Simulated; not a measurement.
# Which axis? Three views of GeF₂

GeF₂ (space group P4₂/mnm, No. 136); a = 5.163 Å and c = 3.492 Å. The picture shows the structure after relaxing cell and atoms with PBEsol.

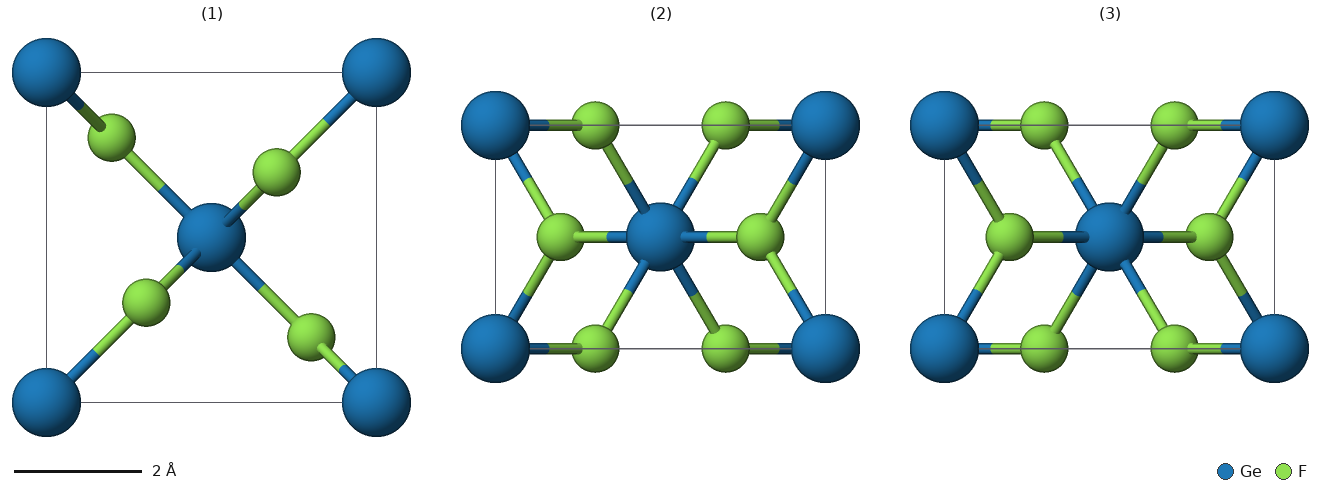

## Read from the plot

1. Which panel looks down c?

## Answers

1. Panel (1). Down c the outline of a tetragonal cell is a square, 5.16 Å on a side. The other two show rectangles of 5.16 by 3.49 Å.

Atoms that lie behind one another merge in such a view: the 15 balls drawn show at 11 places down a, 11 places down b and 9 places down c.

This arrangement was built for the calculation; it isn't taken from a measured crystal.

Run time: 3.9 s on 4 threads of Intel Xeon 6975P-C (Granite Rapids), shared host (cell relaxation, PBEsol, GeF2, 6 atoms, k-mesh 6×6×8, cutoff 420 eV).
